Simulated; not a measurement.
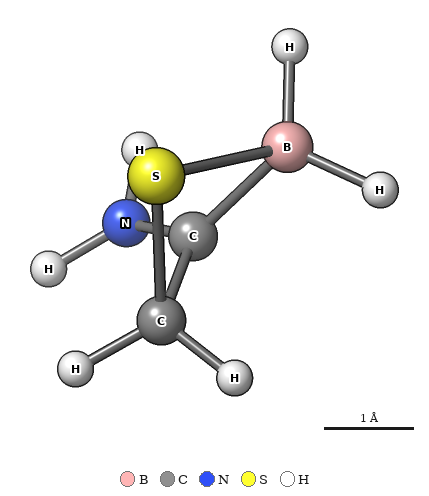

The input geometry (ball-and-stick view, seen at a tilt).

# Nudged elastic band, with input and output: C2H6BNS

The run: nudged elastic band of C2H6BNS. Method and program: RKS PBE/def2-SVP.

One setting was made poor on purpose. It belongs to a series of runs on one base structure; here: band between the two ends.

The input
```yaml
crystal:
  periodic: [false, false, false]
  atoms:
    - { symbol: B, position_ang: [-1.411198, 0.298982, 0.104796] }
    - { symbol: C, position_ang: [0.06237, -0.27387, 0.155705] }
    - { symbol: "N", position_ang: [0.795617, -0.578566, 1.230463] }
    - { symbol: C, position_ang: [0.669404, -0.003736, -1.168733] }
    - { symbol: S, position_ang: [-0.148676, 1.63044, -0.807085] }
    - { symbol: H, position_ang: [-1.893934, 0.67998, 1.16354] }
    - { symbol: H, position_ang: [-2.159851, -0.177643, -0.73685] }
    - { symbol: H, position_ang: [1.817684, -0.617693, 1.19848] }
    - { symbol: H, position_ang: [0.361346, -0.516259, 2.153247] }
    - { symbol: H, position_ang: [1.775993, 0.022988, -1.247587] }
    - { symbol: H, position_ang: [0.196845, -0.521623, -2.025474] }
basis:
  gaussian: { orbitals: def2-SVP }
hamiltonian:
  xc: pbe
neb:
  order_check: false
  images: 7
  f_tol: 0.05
  max_iterations: 60
  initial_path: linear
  final_atoms:
    - { symbol: B, position_ang: [-1.41131949, 0.29868848, 0.10489492] }
    - { symbol: C, position_ang: [0.0622356, -0.27420665, 0.15563463] }
    - { symbol: "N", position_ang: [0.79565202, -0.57845333, 1.23030149] }
    - { symbol: C, position_ang: [0.66936603, -0.00378496, -1.16863761] }
    - { symbol: S, position_ang: [-0.14912759, 1.63027642, -0.80762908] }
    - { symbol: H, position_ang: [-2.1604313, -0.17761954, -0.73641009] }
    - { symbol: H, position_ang: [-1.89356194, 0.68081875, 1.16344104] }
    - { symbol: H, position_ang: [1.81759708, -0.61825003, 1.19832378] }
    - { symbol: H, position_ang: [0.36192882, -0.51594934, 2.15334311] }
    - { symbol: H, position_ang: [1.77596433, 0.02334236, -1.24715746] }
    - { symbol: H, position_ang: [0.19729643, -0.52186216, -2.02560274] }
```

Run as:
```bash
dft run input.yaml --threads 2 --pin off --max-ram 3072MiB --backend cpu --events-out ev --progress --plain --runs-dir out
```

What the program printed
```
Engine: dft, x86_64-unknown-linux-gnu
Functional definition: PBE
  parameter kappa = 0.804
  parameter beta = 0.06672455060314922
  exchange = pbe_x(kappa = kappa, mu = beta*pi^2/3)
  correlation = pbe_c(beta = beta)
1195 factors; their error is unknown
mean field evaluation 1: about -15143.5741 eV, gradient 6.9e1 eV
mean field evaluation 2: about -15112.5977 eV, gradient 1.2e2 eV
mean field evaluation 4: about -15155.4766 eV, gradient 1.4e1 eV
mean field evaluation 8: about -15156.1303 eV, gradient 2.0e-1 eV
mean field evaluation 16: about -15156.0651 eV, gradient 2.1e-3 eV
mean field -15156.06511073 eV, -556.9751196695 hartree, gradient 1.5e-5 eV, S^2 0.000000; 0 other end points of the search recorded, 0 dependent functions left out
the calculation of the forces begins
reference -15156.06514453 eV, -556.9751209116 hartree; 23, 23 occupied and 81, 81 virtual orbitals, 1195 factors
1195 factors; their error is unknown
mean field evaluation 32: about -15156.0651 eV, gradient 5.9e-2 eV
mean field -15156.06511027 eV, -556.9751196526 hartree, gradient 1.5e-5 eV, S^2 0.000000; 0 other end points of the search recorded, 0 dependent functions left out
[... from here on the field's lines of each further geometry are left out, up to the last ...]
NEB iter   1: max|band force component| = 2.710e0 eV/Å  barrier→ = 3.2138 eV  barrier← = 3.2138 eV  Δτ_max = 0.2000 Å  (282 SCF iters)
NEB iter   2: max|band force component| = 2.339e0 eV/Å  barrier→ = 2.2450 eV  barrier← = 2.2450 eV  Δτ_max = 0.1997 Å  (232 SCF iters)
NEB iter   3: max|band force component| = 1.164e0 eV/Å  barrier→ = 1.7822 eV  barrier← = 1.7822 eV  Δτ_max = 0.1995 Å  (235 SCF iters)
NEB iter   4: max|band force component| = 7.641e-1 eV/Å  barrier→ = 1.5260 eV  barrier← = 1.5260 eV  Δτ_max = 0.1994 Å  (233 SCF iters)
NEB iter   5: max|band force component| = 7.415e-1 eV/Å  barrier→ = 1.4598 eV  barrier← = 1.4598 eV  Δτ_max = 0.2000 Å  (224 SCF iters)
NEB iter   6: max|band force component| = 5.552e-1 eV/Å  barrier→ = 1.3786 eV  barrier← = 1.3786 eV  Δτ_max = 0.1237 Å  (223 SCF iters)
NEB iter   7: max|band force component| = 4.527e-1 eV/Å  barrier→ = 1.3253 eV  barrier← = 1.3253 eV  CI = image 5  Δτ_max = 0.0555 Å  (216 SCF iters)
NEB iter   8: max|band force component| = 2.185e-1 eV/Å  barrier→ = 1.3062 eV  barrier← = 1.3062 eV  CI = image 5  Δτ_max = 0.0271 Å  (222 SCF iters)
NEB iter   9: max|band force component| = 1.115e-1 eV/Å  barrier→ = 1.3006 eV  barrier← = 1.3006 eV  CI = image 5  Δτ_max = 0.0227 Å  (223 SCF iters)
NEB iter  10: max|band force component| = 1.678e-1 eV/Å  barrier→ = 1.2989 eV  barrier← = 1.2989 eV  CI = image 5  Δτ_max = 0.0114 Å  (225 SCF iters)
NEB iter  11: max|band force component| = 8.551e-2 eV/Å  barrier→ = 1.2987 eV  barrier← = 1.2987 eV  CI = image 5  Δτ_max = 0.0114 Å  (226 SCF iters)
the calculation of the forces begins
reference -15155.58984344 eV, -556.9576539187 hartree; 23, 23 occupied and 81, 81 virtual orbitals, 1195 factors
1195 factors; their error is unknown
mean field evaluation 864: about -15154.7665 eV, gradient 3.0e-5 eV
mean field -15154.76650333 eV, -556.9273967276 hartree, gradient 3.0e-5 eV, S^2 0.000000; 1 other end points of the search recorded, 0 dependent functions left out
the calculation of the forces begins
reference -15154.76653847 eV, -556.9273980190 hartree; 23, 23 occupied and 81, 81 virtual orbitals, 1195 factors
NEB iter  12: max|band force component| = 2.673e-2 eV/Å  barrier→ = 1.2986 eV  barrier← = 1.2986 eV  CI = image 5  Δτ_max = 0.0000 Å  (427 SCF iters)
```

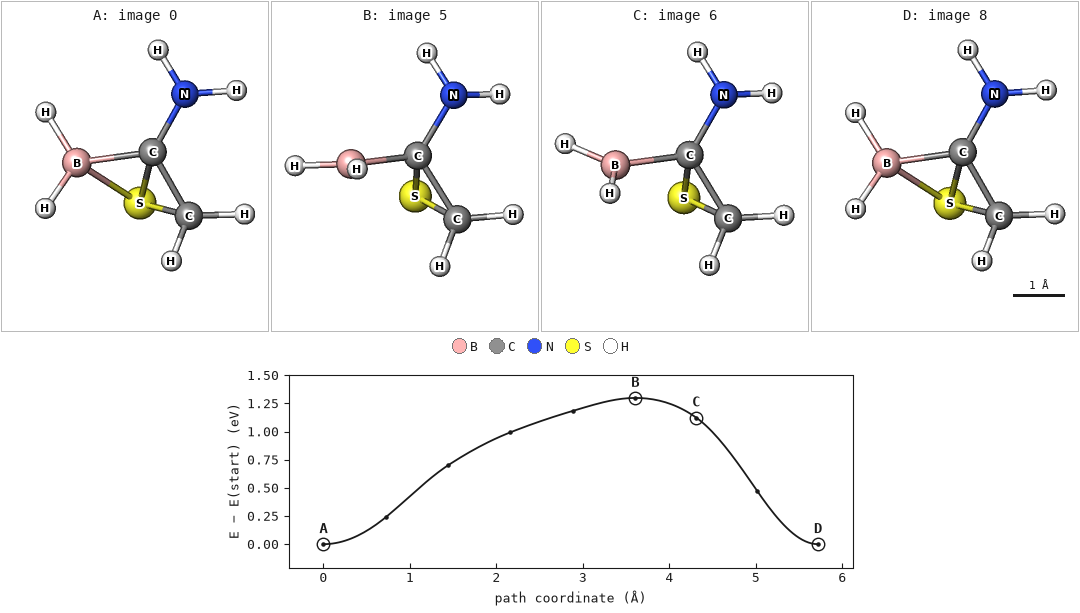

Images of the last band (counted from 0; ball-and-stick, seen at a tilt) above the energy along the path; the line is a cubic interpolation that uses the forces. The highest image is number 5, 1.299 eV above the start and 1.299 eV above the end (the climbing image); start and end have the same energy. The path is 5.72 Å long. The band converged in 12 iterations.

```
Total energy: -15154.76653847 eV, -556.9273980190 hartree
Atom 0 at    -1.539887    -0.027139     0.202062 Å, force     0.002618     0.000206    -0.000669 eV/Å
Atom 1 at     0.019834     0.177469     0.074824 Å, force     0.000190    -0.007004    -0.002038 eV/Å
Atom 2 at     0.724412     0.207211     1.297205 Å, force    -0.005700    -0.001376    -0.003745 eV/Å
Atom 3 at     0.655897    -0.522259    -1.083969 Å, force     0.002188     0.004563     0.004066 eV/Å
Atom 4 at     0.584633     1.274215    -1.407504 Å, force    -0.000959    -0.001491     0.003915 eV/Å
Atom 5 at    -1.926531    -1.095137     0.645052 Å, force     0.002173     0.002843    -0.000162 eV/Å
Atom 6 at    -2.345272     0.820561    -0.124817 Å, force    -0.001284     0.000361     0.000240 eV/Å
Atom 7 at     1.744317     0.225806     1.173153 Å, force     0.001602     0.003205    -0.001099 eV/Å
Atom 8 at     0.455924     0.998197     1.891009 Å, force     0.001391     0.001057     0.001146 eV/Å
Atom 9 at     1.660126    -0.956573    -0.909525 Å, force    -0.000226    -0.001893     0.000204 eV/Å
Atom 10 at     0.032146    -1.159351    -1.736990 Å, force    -0.001992    -0.000472    -0.001858 eV/Å
Dipole moment:     0.184405    -0.134555     0.297853 e Å
this run last wrote the band of iteration 12 to [file]
```

The last band as extended XYZ (Å, eV, eV/Å)
```
11
Properties=species:S:1:pos:R:3:forces:R:3 image=0 energy=-15156.06511
B    -1.4112    0.2990    0.1048   -0.0013  -0.0026  -0.0024
C     0.0624   -0.2739    0.1557    0.0017  -0.0015   0.0012
N     0.7956   -0.5786    1.2305   -0.0012   0.0004  -0.0080
C     0.6694   -0.0037   -1.1687   -0.0022  -0.0012   0.0027
S    -0.1487    1.6304   -0.8071    0.0007   0.0020  -0.0012
H    -1.8939    0.6800    1.1635   -0.0006   0.0010   0.0007
H    -2.1599   -0.1776   -0.7369    0.0000   0.0010   0.0007
H     1.8177   -0.6177    1.1985    0.0007   0.0000   0.0029
H     0.3613   -0.5163    2.1532    0.0014   0.0000   0.0030
H     1.7760    0.0230   -1.2476    0.0009   0.0005   0.0002
H     0.1968   -0.5216   -2.0255    0.0000   0.0004   0.0001
11
Properties=species:S:1:pos:R:3:forces:R:3 image=1 energy=-15155.82588
B    -1.4409    0.1885    0.1345    0.0650   0.1226  -0.0536
C     0.0518   -0.2564    0.1554    0.0189  -0.1353   0.0105
N     0.8049   -0.4743    1.2644    0.0199  -0.0766   0.0007
C     0.6564   -0.1285   -1.1829    0.0022   0.0041   0.0182
S     0.0635    1.5867   -0.7740   -0.2946  -0.0542   0.0734
H    -1.9860    0.3348    1.2201    0.0923   0.4318  -0.0337
H    -2.1347   -0.0074   -0.8417    0.0151  -0.2293  -0.0236
H     1.8145   -0.3173    1.1948    0.0207  -0.0721   0.0233
H     0.4009   -0.1341    2.1412   -0.0233  -0.1455   0.0127
H     1.7495   -0.2798   -1.2707    0.0422   0.1877  -0.0346
H     0.0858   -0.5692   -2.0205    0.0415  -0.0333   0.0069
11
Properties=species:S:1:pos:R:3:forces:R:3 image=2 energy=-15155.36445
B    -1.5105    0.0427    0.1971    0.0138   0.0407  -0.0024
C     0.0319   -0.0989    0.1489    0.0089  -0.1135  -0.0038
N     0.7950   -0.2958    1.2826    0.0137  -0.0669  -0.0045
C     0.6523   -0.2024   -1.1923    0.0163   0.0123  -0.0034
S     0.3448    1.5851   -0.9630   -0.1698   0.0048   0.0454
H    -2.0762   -0.0728    1.2699   -0.0052   0.3617   0.0926
H    -2.1568    0.1420   -0.8206    0.0303  -0.1988  -0.0796
H     1.8003   -0.1287    1.1747    0.0090  -0.0455   0.0083
H     0.4332    0.1727    2.1185   -0.0248  -0.1116   0.0036
H     1.7082   -0.5313   -1.2077    0.0631   0.1291  -0.0478
H     0.0432   -0.6696   -1.9877    0.0447  -0.0122  -0.0085
11
Properties=species:S:1:pos:R:3:forces:R:3 image=3 energy=-15155.07166
B    -1.5313   -0.0304    0.2043   -0.0057   0.0056   0.0128
C     0.0175    0.0700    0.1438    0.0039  -0.0428  -0.0068
N     0.7830   -0.1036    1.3021    0.0084  -0.0408  -0.0032
C     0.6326   -0.2889   -1.1734    0.0066   0.0226  -0.0049
S     0.5486    1.5180   -1.1283   -0.0465   0.0139   0.0180
H    -2.0572   -0.5266    1.1827   -0.0433   0.1852   0.1364
H    -2.2059    0.3231   -0.7363    0.0350  -0.1326  -0.1124
H     1.7882    0.0468    1.1625    0.0062  -0.0116  -0.0042
H     0.4626    0.4755    2.0844   -0.0101  -0.0706   0.0112
H     1.6341   -0.7544   -1.0947    0.0272   0.0509  -0.0309
H    -0.0067   -0.7865   -1.9268    0.0182   0.0202  -0.0160
11
Properties=species:S:1:pos:R:3:forces:R:3 image=4 energy=-15154.88150
B    -1.5261   -0.0480    0.1861    0.0056  -0.0063  -0.0010
C     0.0160    0.1831    0.1281   -0.0053   0.0056   0.0070
N     0.7629    0.0672    1.3170    0.0171  -0.0212   0.0102
C     0.6137   -0.3974   -1.1277   -0.0153   0.0255  -0.0012
S     0.6395    1.4083   -1.2556    0.0134   0.0185   0.0266
H    -1.9502   -0.9097    0.9336   -0.0031   0.0714   0.1263
H    -2.2900    0.5656   -0.5261    0.0176  -0.0970  -0.1563
H     1.7735    0.1671    1.1636    0.0115   0.0098  -0.0113
H     0.4778    0.7588    2.0179    0.0097  -0.0468   0.0253
H     1.5839   -0.9115   -0.9755   -0.0257  -0.0019  -0.0086
H    -0.0355   -0.9406   -1.8410   -0.0256   0.0424  -0.0170
11
Properties=species:S:1:pos:R:3:forces:R:3 image=5 energy=-15154.76650
B    -1.5399   -0.0271    0.2021    0.0026   0.0002  -0.0007
C     0.0198    0.1775    0.0748    0.0002  -0.0070  -0.0020
N     0.7244    0.2072    1.2972   -0.0057  -0.0014  -0.0037
C     0.6559   -0.5223   -1.0840    0.0022   0.0046   0.0041
S     0.5846    1.2742   -1.4075   -0.0010  -0.0015   0.0039
H    -1.9265   -1.0951    0.6451    0.0022   0.0028  -0.0002
H    -2.3453    0.8206   -0.1248   -0.0013   0.0004   0.0002
H     1.7443    0.2258    1.1732    0.0016   0.0032  -0.0011
H     0.4559    0.9982    1.8910    0.0014   0.0011   0.0011
H     1.6601   -0.9566   -0.9095   -0.0002  -0.0019   0.0002
H     0.0321   -1.1594   -1.7370   -0.0020  -0.0005  -0.0019
11
Properties=species:S:1:pos:R:3:forces:R:3 image=6 energy=-15154.94059
B    -1.5310    0.0029    0.1665    0.0062   0.0189  -0.0440
C     0.0420    0.0968    0.1228    0.0099  -0.0780   0.0204
N     0.7659    0.3320    1.2867    0.0319   0.0369   0.0221
C     0.6793   -0.6291   -1.0044    0.0266  -0.0469   0.0584
S     0.3419    1.0958   -1.5484   -0.1830  -0.0808  -0.0581
H    -2.0082   -1.1158    0.2692   -0.0738  -0.0182  -0.3631
H    -2.2686    0.9636    0.1724    0.0676   0.1447   0.2702
H     1.7831    0.3695    1.1640    0.0305   0.0610   0.0106
H     0.4353    1.1232    1.8450   -0.0089   0.0218   0.0076
H     1.7425   -0.9170   -0.9006    0.0597   0.0505  -0.0268
H     0.0833   -1.3788   -1.5529    0.0334  -0.1098   0.1028
11
Properties=species:S:1:pos:R:3:forces:R:3 image=7 energy=-15155.58981
B    -1.4768    0.0724    0.0317    0.0882   0.1320  -0.2463
C     0.0722   -0.0081    0.2433    0.0515  -0.1950   0.2154
N     0.8205    0.4547    1.2747    0.0922   0.0782   0.0149
C     0.6852   -0.7111   -0.9094    0.0086  -0.0577   0.1067
S    -0.0238    0.8450   -1.6129   -0.5808  -0.2894  -0.0069
H    -2.0110   -1.0301   -0.0584   -0.0281   0.1678  -0.6676
H    -2.1788    1.0196    0.3232    0.1709   0.1284   0.3268
H     1.8342    0.5040    1.1542    0.0832   0.0863   0.0364
H     0.4197    1.2120    1.8303   -0.0137  -0.0274   0.0843
H     1.7843   -0.8438   -0.9225    0.0539   0.1637  -0.1066
H     0.1400   -1.5716   -1.3338    0.0740  -0.1870   0.2429
11
Properties=species:S:1:pos:R:3:forces:R:3 image=8 energy=-15156.06511
B    -1.4113    0.2987    0.1050   -0.0008   0.0027  -0.0024
C     0.0623   -0.2742    0.1557    0.0004   0.0018   0.0019
N     0.7958   -0.5783    1.2303   -0.0027  -0.0014  -0.0022
C     0.6693   -0.0039   -1.1687   -0.0019  -0.0020  -0.0022
S    -0.1492    1.6302   -0.8078    0.0007   0.0002  -0.0003
H    -2.1605   -0.1777   -0.7362   -0.0003  -0.0008   0.0001
H    -1.8935    0.6809    1.1635   -0.0013  -0.0013   0.0017
H     1.8177   -0.6181    1.1982    0.0050   0.0007   0.0004
H     0.3621   -0.5157    2.1534   -0.0010  -0.0004   0.0016
H     1.7759    0.0232   -1.2473    0.0012  -0.0003  -0.0001
H     0.1971   -0.5221   -2.0256    0.0006   0.0008   0.0016
```

Results in brief

| quantity | value |
| --- | --- |
| outcome | converged |
| highest image above the start | 1.299 eV |
| highest image above the end | 1.299 eV |
| hardware | 2 threads of Intel Xeon (Granite Rapids), 16 GiB of memory available, shared host |
| wall time | 90 s (CPU time 2.9 min) |
| peak memory | 0.15 GiB |

A deliberately poor setting: straight start. Whether the highest image is a saddle point, and of what order, was not checked.
